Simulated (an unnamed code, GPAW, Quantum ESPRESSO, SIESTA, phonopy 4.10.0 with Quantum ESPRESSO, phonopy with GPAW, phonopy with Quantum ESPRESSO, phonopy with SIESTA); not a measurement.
**SrBe (Pm-3m): zone-centre modes from displaced atoms**

Aim: the zone-centre modes of SrBe (Pm-3m) from the forces on displaced atoms, in more than one program.

Method: DFT LDA, scalar-relativistic, plane waves, JTH PAW pseudopotentials (first level), in Quantum ESPRESSO 7.5.

The structure was built from a prototype and need not be the compound's stable phase.

### Step 1. The structure

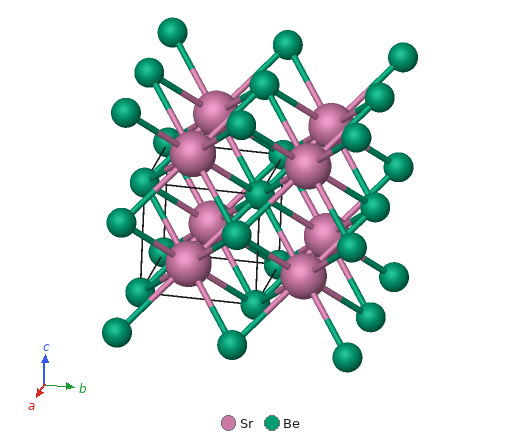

The starting structure, seen slightly off an axis (strontium pink, beryllium teal). 2×2×2 cells are drawn. Some periodic images of atoms are drawn too.

### Step 2. A first look

A cheap run with smearing and empty bands tells whether the crystal has a gap, which sets the smearing width and the k meshes later on.

This step: DFT LDA, scalar-relativistic, plane waves, PAW; PAW set soft_1 (unnamed code).

Input file input.yaml:

```yaml
crystal:
  lattice:
    - [3.68962, 0.0, 0.0]
    - [0.0, 3.68962, 0.0]
    - [0.0, 0.0, 3.68962]
  atoms:
    - { symbol: Sr, position: [0.5, 0.5, 0.5] }
    - { symbol: Be, position: [0.0, 0.0, 0.0] }
kpoints:
  mp_grid: { grid: [6, 6, 6] }
hamiltonian:
  xc: lda
  pseudopotentials: { kind: paw, paw: { folder: soft_1 }, xc_functional: pbe }
scf:
  occupations: { method: gaussian, width: 0.1 }
output:
  forces: true
  stress: true
  eigenvalues: true
```

On the command line:

```bash
dft run input.yaml --threads 4 --pin off --max-ram 9216MiB --backend cpu --events-out ev --progress --plain --runs-dir out
```

Numbers of over 12 decimals in the logs are rounded to 6 here.

Log:

```text
Engine: dft, x86_64-unknown-linux-gnu
Pseudopotentials: kind: paw
Pseudopotential: Sr, paw, valence charge 10, recommended cutoff 420 eV (normal), soft_1/Sr.paw
Pseudopotential: Be, paw, valence charge 2, recommended cutoff 420 eV (normal), soft_1/Be.paw
Functional definition: SPW92
  exchange = slater_x
  correlation = pw_c
Crystal: 2 atoms, lattice volume = 50.228 Å³
Basis set: ecut = 420 eV, 1021 PW (Γ)
Bands: 10, of which v1, the nominal top of the filled ones, is band 6 counted from 1 (5 counted from 0)
Symmetry: 48 space group operations
Space group: Pm-3m (ITA 221), of the structure as read, at distance tolerance 3.7e-5 Å
k-points: 20 of 216
Non-local potential: Sr, projectors of the file, l = 0: 3, l = 1: 2, l = 2: 2
Non-local potential: Be, projectors of the file, l = 0: 2, l = 1: 2, l = 2: 1
PAW form: soft (Blöchl's): semilocal exchange-correlation on the pseudo side does not see the compensation charge
[...]
E_smearing   = -0.003095  (= −TS)
  E_closure    = 0.000000  (closes the sum)
  Σ components = -3531.485358   (vs F -3531.485358, Δ=0.00e0)
--- Forces (eV/Å), atoms counted from 1 ---
  atom   1  Sr     0.00000000     0.00000000     0.00000000
  atom   2  Be    -0.00000000    -0.00000000     0.00000000
  max |Σ_I F_I| component: 7.68e-31 eV/Å
--- Stress (GPa, compression-positive) ---
       -1.147797      -0.000000       0.000000
       -0.000000      -1.147797       0.000000
        0.000000       0.000000      -1.147797
  P = ⅓ Tr σ = -1.1478 GPa (-11.478 kbar)
--- Band table (eV; the first three rows and the last of 20) ---
  k-point 0: bands = ["-28.6640", "-10.5487", "-10.5487", "-10.5487", "1.1539", "7.6267", "7.6267", "9.8632", "9.8632", "9.8632"]
  k-point 1: bands = ["-28.6555", "-10.6765", "-10.5368", "-10.5368", "1.5232", "7.0720", "7.8150", "9.4358", "9.4358", "10.2044"]
  k-point 2: bands = ["-28.6385", "-10.9200", "-10.5127", "-10.5127", "2.5105", "5.5653", "8.2711", "8.7781", "8.7781", "11.8523"]
  k-point 19: bands = ["-28.5651", "-10.8809", "-10.8809", "-10.8809", "5.2658", "5.2658", "5.2658", "6.7286", "12.2742", "12.2742"]
[key lines of the parts left out:]
SCF converged after 6 iterations
Free energy (F): -3531.485358 eV
Fermi energy:    6.235547 eV
```

Run time: 0.53 s. Hardware: 4 threads of Intel Xeon at 2.70GHz, shared host; peak memory 0.29 GiB; 1.2 s of CPU time.

Worked out from the results:

```
pressure          : -1.148 GPa
volume per atom   : 25.11 Å³
gap on the k-mesh : 0 eV
```

No gap opens on this mesh, so smearing is kept; the start stands at -1.1 GPa.

### Step 3. The level's own cell, Quantum ESPRESSO LDA

A level has its own equilibrium cell, which is sought here; levels that aren't relaxed below take the first one's cell. Plane waves with JTH PAW potentials: the basis doesn't move with the atoms and converges with the cutoff.

This step: DFT LDA, scalar-relativistic, plane waves, JTH PAW pseudopotentials (Quantum ESPRESSO 7.5).

Input file relax.py:

```python
import os
import numpy as np
from ase.io import read, write
from ase.calculators.espresso import Espresso, EspressoProfile
from ase.constraints import FixSymmetry
from ase.optimize import BFGS
from ase.filters import FrechetCellFilter

def calculator(label):
    return Espresso(profile=EspressoProfile(command='mpirun -n 4 pw.x -nk 4', pseudo_dir=os.path.abspath('pseudo')), directory=label,
                    pseudopotentials={'Sr': 'Sr.upf', 'Be': 'Be.upf'}, kpts=(12, 12, 12),
                    input_data=dict(ecutwfc=68.0, ecutrho=340.0, occupations='smearing', smearing='fd', degauss=0.00735, conv_thr=1e-10,
                                    mixing_beta=0.7, electron_maxstep=200, tprnfor=True, tstress=True))

atoms = read('POSCAR')
atoms.set_constraint(FixSymmetry(atoms, symprec=1e-3))
atoms.calc = calculator('relax')
opt = BFGS(FrechetCellFilter(atoms), trajectory='relax.traj')
if not opt.run(fmax=0.002, steps=80):
    raise RuntimeError('relaxation not converged')
print('cell', atoms.cell.cellpar().round(4), 'volume per atom', round(atoms.get_volume() / len(atoms), 4))
```

Input file POSCAR:

```
Sr Be
 1.0000000000000000
     3.6896200000000001    0.0000000000000000    0.0000000000000000
     0.0000000000000000    3.6896200000000001    0.0000000000000000
     0.0000000000000000    0.0000000000000000    3.6896200000000001
 Sr  Be 
   1   1
Direct
  0.5000000000000000  0.5000000000000000  0.5000000000000000
  0.0000000000000000  0.0000000000000000  0.0000000000000000
```

On the command line:

```bash
python relax.py
```

Log:

```text
[clock times left out]
Step          Energy          fmax
BFGS:    0    -3835.719099        0.179396
BFGS:    1    -3835.720369        0.160860
BFGS:    2    -3835.725285        0.004665
BFGS:    3    -3835.725301        0.000111
cell [ 3.6453  3.6453  3.6453 90.     90.     90.    ] volume per atom 24.2195
```

Step by step:

```csv
step,energy less that of the first step (eV),volume (Å³)
1,0.0000,50.23
2,-0.0013,50.04
3,-0.0062,48.39
4,-0.0062,48.44
```

```csv
"conventional cell, symmetrised",before,after,change
a (Å),3.690,3.645,-1.2 %
b (Å),3.690,3.645,-1.2 %
c (Å),3.690,3.645,-1.2 %
volume (Å³/atom),25.11,24.22,-3.6 %
```

The relaxed structure:

```
CELL_PARAMETERS angstrom
3.64529 0.00000 0.00000
0.00000 3.64529 0.00000
0.00000 0.00000 3.64529
ATOMIC_POSITIONS crystal
Sr 0.50000 0.50000 0.50000
Be 0.00000 0.00000 0.00000
```

Worked out from the results:

* volume per atom: 24.22 Å³

The cutoff is raised for this step, since the stress converges more slowly than the forces and a low one would shrink the cell.

### Step 4. Displaced cells, Quantum ESPRESSO LDA (own cell)

At the zone centre all cells move alike, so single atoms of the unit cell are moved, by 0.03 Å along the few directions that symmetry leaves unlike.

Input file forces.py:

```python
import os
import numpy as np
from ase.io import read, write
from ase.calculators.espresso import Espresso, EspressoProfile
from glob import glob

def calculator(label):
    return Espresso(profile=EspressoProfile(command='mpirun -n 4 pw.x -nk 4', pseudo_dir=os.path.abspath('pseudo')), directory=label,
                    pseudopotentials={'Sr': 'Sr.upf', 'Be': 'Be.upf'}, kpts=(12, 12, 12),
                    input_data=dict(ecutwfc=50.0, ecutrho=250.0, occupations='smearing', smearing='fd', degauss=0.00735, conv_thr=1e-10,
                                    mixing_beta=0.7, electron_maxstep=200, tprnfor=True, tstress=False))

forces = []
for name in sorted(glob('POSCAR-*')):
    atoms = read(name, format='vasp')
    atoms.calc = calculator(name.replace('POSCAR', 'disp'))
    forces.append(atoms.get_forces())
    print(name, 'energy', round(atoms.get_potential_energy(), 6), 'eV  largest force', round(float(abs(forces[-1]).max()), 5), 'eV/A', flush=True)
np.save('forces.npy', np.array(forces))
```

Input file POSCAR:

```
Sr Be
 1.0000000000000000
     3.6452877000000008    0.0000000000000000    0.0000000000000000
     0.0000000000000000    3.6452877000000008    0.0000000000000000
     0.0000000000000000    0.0000000000000000    3.6452877000000008
 Sr  Be 
   1   1
Direct
  0.5000000000000000  0.5000000000000000  0.5000000000000000
  0.0000000000000000  0.0000000000000000  0.0000000000000000
```

Input file displace.py:

```python
import phonopy
from phonopy.interface.calculator import read_crystal_structure, write_supercells_with_displacements

cell, info = read_crystal_structure('POSCAR', interface_mode='vasp')
ph = phonopy.Phonopy(cell, supercell_matrix=[1, 1, 1], primitive_matrix='P')
ph.generate_displacements(distance=0.03)
write_supercells_with_displacements('vasp', ph.supercell, ph.supercells_with_displacements)
ph.save('phonopy_disp.yaml')
print(len(ph.supercells_with_displacements), 'displaced supercells of', len(ph.supercell), 'atoms')
```

On the command line:

```bash
python displace.py
python forces.py
```

Log:

```text
POSCAR-001 energy -3835.711434 eV  largest force 0.08361 eV/A
POSCAR-002 energy -3835.711437 eV  largest force 0.0838 eV/A
```

The largest force component is 0.084 eV/Å. The forces are taken at 50 Ry, well under the cutoff of the relaxation, so they carry a larger basis error.

### Step 5. From forces to phonons, Quantum ESPRESSO LDA (own cell)

Forces over shifts give the constants, symmetry fills in the rest, and the drift of the forces is removed so that the acoustic modes vanish at Γ.

Input file phonons.py:

```python
import numpy as np
import phonopy

ph = phonopy.load('phonopy_disp.yaml', produce_fc=False, is_nac=False)
f = np.load('forces.npy')
ph.forces = f - f.mean(axis=1, keepdims=True)
ph.produce_force_constants()
ph.symmetrize_force_constants()
ph.run_qpoints([[0, 0, 0]])
print('THz', np.round(ph.qpoints.frequencies[0], 3))
ph.set_irreps([0, 0, 0], degeneracy_tolerance=0.05)
ph.show_irreps()
```

On the command line:

```bash
python phonons.py
```

Log:

```text
THz [0.    0.    0.    9.135 9.135 9.135]

-------------------------------
  Irreducible representations
-------------------------------
q-point: [0. 0. 0.]
Point group: m-3m
Point group at q-point: m-3m

Original rotation matrices:

     1         2         3         4         5         6
 --------  --------  --------  --------  --------  --------
  1  0  0  -1  0  0   0 -1  0   0  1  0  -1  0  0   1  0  0
  0  1  0   0 -1  0   1  0  0  -1  0  0   0 -1  0   0  1  0
  0  0  1   0  0 -1   0  0  1   0  0 -1   0  0  1   0  0 -1

     7         8         9        10        11        12
 --------  --------  --------  --------  --------  --------
  0  1  0   0 -1  0   1  0  0  -1  0  0   0 -1  0   0  1  0
 -1  0  0   1  0  0   0 -1  0   0  1  0  -1  0  0   1  0  0
  0  0  1   0  0 -1   0  0 -1   0  0  1   0  0 -1   0  0  1

    13        14        15        16        17        18
 --------  --------  --------  --------  --------  --------
 -1  0  0   1  0  0   0  1  0   0 -1  0   0  0  1   0  0 -1
  0  1  0   0 -1  0   1  0  0  -1  0  0   1  0  0  -1  0  0
  0  0 -1   0  0  1   0  0 -1   0  0  1   0  1  0   0 -1  0

    19        20        21        22        23        24
 --------  --------  --------  --------  --------  --------
  0  0  1   0  0 -1   0  0  1   0  0 -1   0  0  1   0  0 -1
  0 -1  0   0  1  0  -1  0  0   1  0  0   0  1  0   0 -1  0
  1  0  0  -1  0  0   0 -1  0   0  1  0  -1  0  0   1  0  0

    25        26        27        28        29        30
 --------  --------  --------  --------  --------  --------
  0  0 -1   0  0  1   0  0 -1   0  0  1   0  0 -1   0  0  1
  1  0  0  -1  0  0   0 -1  0   0  1  0  -1  0  0   1  0  0
  0 -1  0   0  1  0  -1  0  0   1  0  0   0  1  0   0 -1  0

    31        32        33        34        35        36
 --------  --------  --------  --------  --------  --------
  0  0 -1   0  0  1   0  1  0   0 -1  0   1  0  0  -1  0  0
[...]
37        38        39        40        41        42
 --------  --------  --------  --------  --------  --------
[...]
43        44        45        46        47        48
 --------  --------  --------  --------  --------  --------
[...]
Transformation matrix:

 1.000  0.000  0.000
 0.000  1.000  0.000
 0.000  0.000  1.000

Rotation matrices after transformation matrix:

     E         i        C4        S4       C4^2       sgh
 --------  --------  --------  --------  --------  --------
[...]
C4        S4       C4^2       sgh       C2        sgd
 --------  --------  --------  --------  --------  --------
[...]
C4^2       sgh       C2        sgd       C3        S6
 --------  --------  --------  --------  --------  --------
[...]
C2        sgd       C3        S6        C4        S4
 --------  --------  --------  --------  --------  --------
[...]
C3        S6        C2        sgd       C3        S6
 --------  --------  --------  --------  --------  --------
[...]
C4        S4        C3        S6        C4        S4
 --------  --------  --------  --------  --------  --------
[...]
0  1  0   0 -1  0   0  0  1   0  0 -1   0  0  1   0  0 -1
  1  0  0  -1  0  0   1  0  0  -1  0  0   0 -1  0   0  1  0

    C3        S6        C2        sgd       C3        S6
 --------  --------  --------  --------  --------  --------
  0 -1  0   0  1  0  -1  0  0   1  0  0   0 -1  0   0  1  0
  0  0  1   0  0 -1   0  0  1   0  0 -1   0  0 -1   0  0  1
 -1  0  0   1  0  0   0  1  0   0 -1  0   1  0  0  -1  0  0

    C2        sgd       C3        S6        C4        S4
 --------  --------  --------  --------  --------  --------
 -1  0  0   1  0  0   0  1  0   0 -1  0   1  0  0  -1  0  0
  0  0 -1   0  0  1   0  0 -1   0  0  1   0  0 -1   0  0  1
  0 -1  0   0  1  0  -1  0  0   1  0  0   0  1  0   0 -1  0

Character table:

  1 (  -0.000): T1u
    ( 3,   0.0) ( 3, 180.0) ( 1,   0.0) ( 1, 180.0) ( 1, 180.0) ( 1,   0.0)
    ( 1,   0.0) ( 1, 180.0) ( 1, 180.0) ( 1,   0.0) ( 1, 180.0) ( 1,   0.0)
    ( 1, 180.0) ( 1,   0.0) ( 1, 180.0) ( 1,   0.0) ( 0,   0.0) ( 0,   0.0)
    ( 1, 180.0) ( 1,   0.0) ( 0,   0.0) ( 0,   0.0) ( 1,   0.0) ( 1, 180.0)
    ( 0,   0.0) ( 0,   0.0) ( 1, 180.0) ( 1,   0.0) ( 0,   0.0) ( 0,   0.0)
    ( 1,   0.0) ( 1, 180.0) ( 0,   0.0) ( 0,   0.0) ( 1,   0.0) ( 1, 180.0)
    ( 0,   0.0) ( 0,   0.0) ( 1, 180.0) ( 1,   0.0) ( 0,   0.0) ( 0,   0.0)
    ( 1, 180.0) ( 1,   0.0) ( 0,   0.0) ( 0,   0.0) ( 1,   0.0) ( 1, 180.0)

  4 (   9.135): T1u
    ( 3,   0.0) ( 3, 180.0) ( 1,   0.0) ( 1, 180.0) ( 1, 180.0) ( 1,   0.0)
    ( 1,   0.0) ( 1, 180.0) ( 1, 180.0) ( 1,   0.0) ( 1, 180.0) ( 1,   0.0)
    ( 1, 180.0) ( 1,   0.0) ( 1, 180.0) ( 1,   0.0) ( 0,   0.0) ( 0,   0.0)
    ( 1, 180.0) ( 1,   0.0) ( 0,   0.0) ( 0,   0.0) ( 1,   0.0) ( 1, 180.0)
    ( 0,   0.0) ( 0,   0.0) ( 1, 180.0) ( 1,   0.0) ( 0,   0.0) ( 0,   0.0)
    ( 1,   0.0) ( 1, 180.0) ( 0,   0.0) ( 0,   0.0) ( 1,   0.0) ( 1, 180.0)
    ( 0,   0.0) ( 0,   0.0) ( 1, 180.0) ( 1,   0.0) ( 0,   0.0) ( 0,   0.0)
    ( 1, 180.0) ( 1,   0.0) ( 0,   0.0) ( 0,   0.0) ( 1,   0.0) ( 1, 180.0)
```

Numbers from this step:

```yaml
highest_optical_zone_centre_mode_no_lo_to_term: 304.7 cm⁻¹
lowest_optical_zone_centre_mode: 304.7 cm⁻¹
```

No LO-TO term; unit eigenvectors of the mass-weighted matrix. The modes at Γ (shares of kinetic energy by element, %):

```csv
mode,frequency (cm⁻¹),symmetry,Sr %,Be %
1,0.0,T1u,91,9
2,0.0,T1u,91,9
3,0.0,T1u,91,9
4,304.7,T1u,9,91
5,304.7,T1u,9,91
6,304.7,T1u,9,91
```

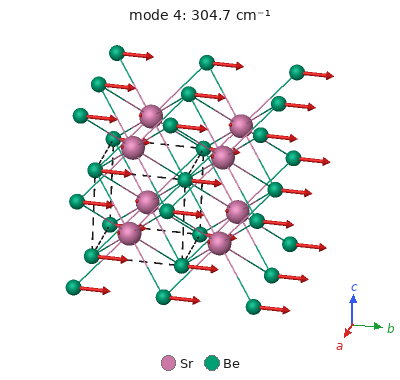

Displacement patterns of mode 4 at Γ; arrows are exaggerated. 2×2×2 cells are drawn. Some periodic images of atoms are drawn too.

The lowest optical mode at Γ lies at 305 cm⁻¹.

### Step 6. The level's own cell, GPAW LDA

A level has its own equilibrium cell, which is sought here; levels that aren't relaxed below take the first one's cell. Plane waves don't move with the atoms and converge with the cutoff; the PAW setups add fixed atomic parts.

This step: DFT LDA, scalar-relativistic, plane waves, GPAW PAW setups (GPAW 26.7.0).

Input file relax.py:

```python
import os
import numpy as np
from ase.io import read, write
from gpaw import GPAW, PW, FermiDirac
from ase.constraints import FixSymmetry
from ase.optimize import BFGS
from ase.filters import FrechetCellFilter

def calculator(label):
    return GPAW(mode=PW(850), xc='LDA', kpts={'size': (12, 12, 12), 'gamma': True}, occupations=FermiDirac(0.1),
                convergence={'forces': 1e-4, 'density': 1e-7}, maxiter=200, txt=label + '.txt')

atoms = read('POSCAR')
atoms.set_constraint(FixSymmetry(atoms, symprec=1e-3))
atoms.calc = calculator('relax')
opt = BFGS(FrechetCellFilter(atoms), trajectory='relax.traj')
if not opt.run(fmax=0.002, steps=80):
    raise RuntimeError('relaxation not converged')
print('cell', atoms.cell.cellpar().round(4), 'volume per atom', round(atoms.get_volume() / len(atoms), 4))
```

POSCAR is that of step 4.

On the command line:

```bash
mpirun -n 4 gpaw python relax.py
```

Log:

```text
[clock times left out]
Step          Energy          fmax
BFGS:    0       -5.091137        0.055198
BFGS:    1       -5.091261        0.049047
BFGS:    2       -5.091730        0.000410
cell [ 3.6582  3.6582  3.6582 90.     90.     90.    ] volume per atom 24.478
cell [ 3.6582  3.6582  3.6582 90.     90.     90.    ] volume per atom 24.478
cell [ 3.6582  3.6582  3.6582 90.     90.     90.    ] volume per atom 24.478
cell [ 3.6582  3.6582  3.6582 90.     90.     90.    ] volume per atom 24.478
```

The steps of the relaxation:

| step | energy less that of the first step (eV) | volume (Å³) |
| --- | --- | --- |
| 1 | 0.0000 | 48.44 |
| 2 | -0.0001 | 48.50 |
| 3 | -0.0006 | 48.96 |

```
conventional cell, symmetrised  before  after  change
                         a (Å)   3.645  3.658  +0.4 %
                         b (Å)   3.645  3.658  +0.4 %
                         c (Å)   3.645  3.658  +0.4 %
              volume (Å³/atom)   24.22  24.48  +1.1 %
```

Final coordinates:

```cif
data_structure
_symmetry_space_group_name_H-M 'P 1'
_symmetry_Int_Tables_number 1
_cell_length_a 3.6582
_cell_length_b 3.6582
_cell_length_c 3.6582
_cell_angle_alpha 90.000
_cell_angle_beta 90.000
_cell_angle_gamma 90.000
_cell_volume 48.96
loop_
_atom_site_label
_atom_site_type_symbol
_atom_site_fract_x
_atom_site_fract_y
_atom_site_fract_z
_atom_site_occupancy
Sr1 Sr 0.50000 0.50000 0.50000 1
Be2 Be 0.00000 0.00000 0.00000 1
```

Numbers from this step:

| Property | Result |
| --- | --- |
| volume per atom | 24.48 Å³ |

Its volume is 1.1 % above that of the first level. The cutoff is raised for this step, since the stress converges more slowly than the forces and a low one would shrink the cell.

### Step 7. Displaced cells, GPAW LDA (own cell)

Input file forces.py:

```python
import os
import numpy as np
from ase.io import read, write
from gpaw import GPAW, PW, FermiDirac
from glob import glob
from ase.parallel import parprint, world

def calculator(label):
    return GPAW(mode=PW(650), xc='LDA', kpts={'size': (12, 12, 12), 'gamma': True}, occupations=FermiDirac(0.1),
                convergence={'forces': 1e-4, 'density': 1e-7}, maxiter=200, txt=label + '.txt')

forces = []
for name in sorted(glob('POSCAR-*')):
    atoms = read(name, format='vasp')
    atoms.calc = calculator(name.replace('POSCAR', 'disp'))
    forces.append(atoms.get_forces())
    parprint(name, 'energy', round(atoms.get_potential_energy(), 6), 'eV  largest force', round(float(abs(forces[-1]).max()), 5), 'eV/A', flush=True)
if world.rank == 0:
    np.save('forces.npy', np.array(forces))
```

Input file POSCAR:

```
Sr Be
 1.0000000000000000
     3.6582084000000008    0.0000000000000000    0.0000000000000000
     0.0000000000000000    3.6582084000000008    0.0000000000000000
     0.0000000000000000    0.0000000000000000    3.6582084000000008
 Sr  Be 
   1   1
Direct
  0.5000000000000000  0.5000000000000000  0.5000000000000000
  0.0000000000000000  0.0000000000000000  0.0000000000000000
```

displace.py is that of step 4.

On the command line:

```bash
python displace.py
mpirun -n 4 gpaw python forces.py
```

Log:

```text
POSCAR-001 energy -5.068025 eV  largest force 0.0819 eV/A
POSCAR-002 energy -5.068025 eV  largest force 0.0819 eV/A
```

Numbers from this step:

```yaml
net_force_left_over_by_displaced_cell: 0, 0 eV/Å
```

The largest force component is 0.082 eV/Å. The forces are taken at 650 eV, well under the cutoff of the relaxation, so they carry a larger basis error.

(Part 1 of 2 ends here.)

[Host names and launcher messages were left out of these logs when they were recorded.]

[Logs are printed without paths, hosts, clocks, repeated set-up lines and the standing remarks that a program may print on its own settings, such as how far it seeks lower states.]

[Hosts, paths, dates, database ids (printed as entryN), source tags and the programs' standing remarks are cut or masked in the printed files.]
